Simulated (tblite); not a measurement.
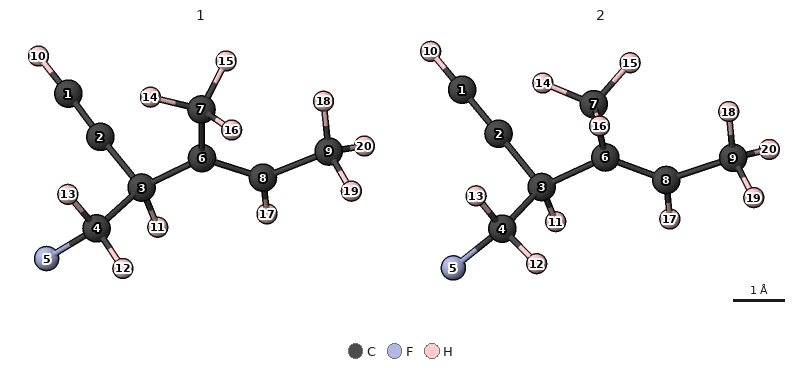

Two geometries of C$_{8}$H$_{11}$F, drawn at one scale. One is the start of a relaxation, the other its converged end. The picture is a ball-and-stick view, seen from a free direction.

These are results of tblite, GFN2-xTB geometry optimisation, gas phase, not measurements. 

Q: Which geometry has the lower energy?

A: Structure 2 is the relaxed one. H14 moves most after the best rigid fit: 0.72 Å. By element the largest moves are H 0.72 Å, F 0.29 Å, C 0.27 Å. Near-neighbour distances that change, for instance: C3–C6 1.466 → 1.516 Å, C9–H20 1.135 → 1.089 Å, C6–C7 1.469 → 1.502 Å, C3–H11 1.126 → 1.096 Å. Among the angles between lasting bonds that change: C3–C6–C7 125.5° → 115.6°, H18–C9–H19 115.2° → 108.3°, C7–C6–C8 117.7° → 124.2°. Groups turn about C6–C7 by about 20°. Over 98 geometry steps the energy falls by 0.400 eV. The run took 0.57 s on 1 thread of Arm Neoverse V2, with other jobs on the host.
